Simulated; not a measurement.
**Mg2ZnSe2S: a trial structure relaxed**

Aim: relax a trial structure of Mg2ZnSe2S and see where it ends.

Program: an electronic-structure code. Level of theory: DFT PBE, scalar-relativistic, plane waves, PAW. These are calculated values, not measurements.

## Step 1: The starting structure

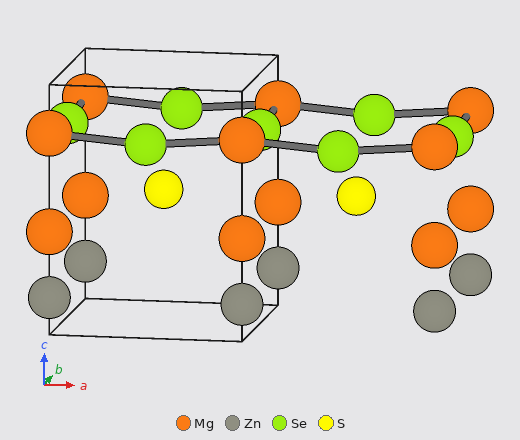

The starting structure, seen slightly off an axis (magnesium orange, zinc grey, selenium green, sulfur yellow). 2×1×1 cells are drawn. Atoms on the faces are drawn again on the opposite ones.

Structure file:

```xyz
6
Lattice="4.9147 0.0000 0.0000 0.0000 4.9147 0.0000 0.0000 0.0000 6.3882" Properties=species:S:1:pos:R:3 pbc="T T T"
Mg    0.0000    0.0000    5.1482
Mg    0.0000    0.0000    2.6335
Zn    0.0000    0.0000    0.9519
Se    2.4573    0.0000    4.9456
Se    0.0000    2.4573    4.9456
S     2.4573    2.4573    3.3396
```

The cell is invented: random cell by space group and Wyckoff sites (P4mm, No. 99). Its size is a rough estimate.

## Step 2: A first look at the guess

input.yaml reads:

```yaml
crystal:
  lattice:
    - [4.91469217, 0.0, 0.0]
    - [0.0, 4.91469217, 0.0]
    - [0.0, 0.0, 6.38819984]
  atoms:
    - { symbol: Mg, position: [0.0, 0.0, 0.80588971] }
    - { symbol: Mg, position: [0.0, 0.0, 0.41223745] }
    - { symbol: Zn, position: [0.0, 0.0, 0.14900522] }
    - { symbol: Se, position: [0.5, 0.0, 0.77418457] }
    - { symbol: Se, position: [0.0, 0.5, 0.77418457] }
    - { symbol: S, position: [0.5, 0.5, 0.52276976] }
basis:
  ecutwfc: 420
kpoints:
  mp_grid: { grid: [4, 4, 4] }
hamiltonian:
  xc: pbe
scf:
  occupations: { method: gaussian, width: 0.1 }
  lower_state_search: "off"
output:
  forces: true
  stress: true
  eigenvalues: true
```

Started as:

```
> dft run input.yaml --threads 1 --pin off --max-ram 2560MiB --backend cpu --events-out ev --progress --plain --runs-dir out
```

Log, cut to the lines that bear on the results:

```text
[...]
SCF converged after 10 iterations
Free energy (F): -18998.789808 eV
[...]
E sigma→0 (E₀):  -18998.772278 eV
Entropy (-TS):   -0.035059 eV (-5.843 meV/atom)
Fermi energy:    5.253284 eV
[...]
--- Forces (eV/Å), atoms counted from 1 ---
  atom   1  Mg     0.00000000     0.00000000    -1.26652469
  atom   2  Mg    -0.00000000     0.00000000    15.89357577
  atom   3  Zn     0.00000000     0.00000000   -13.76200896
  atom   4  Se     0.00000000     0.00000000    -0.43907539
  atom   5  Se     0.00000000     0.00000000    -0.43907539
  atom   6  S     -0.00000000     0.00000000     0.01290032
[...]
--- Stress (GPa, compression-positive) ---
        0.876825       0.000000       0.000000
        0.000000       0.876825       0.000000
        0.000000       0.000000      40.600026
  P = ⅓ Tr σ = 14.1179 GPa (141.179 kbar)
--- Band table (eV; the first three rows and the last of 18) ---
[...]
```

Wall time 20 s (1 thread of Intel Xeon at 2.50GHz (Skylake/Cascade Lake), shared host); peak memory 0.43 GiB.

The probe gives pressure 14.1 GPa, largest force 15.89 eV/Å, gap on this mesh none (metal). A cheap, loose relaxation comes first.

(Continued in part 2 of 3.)
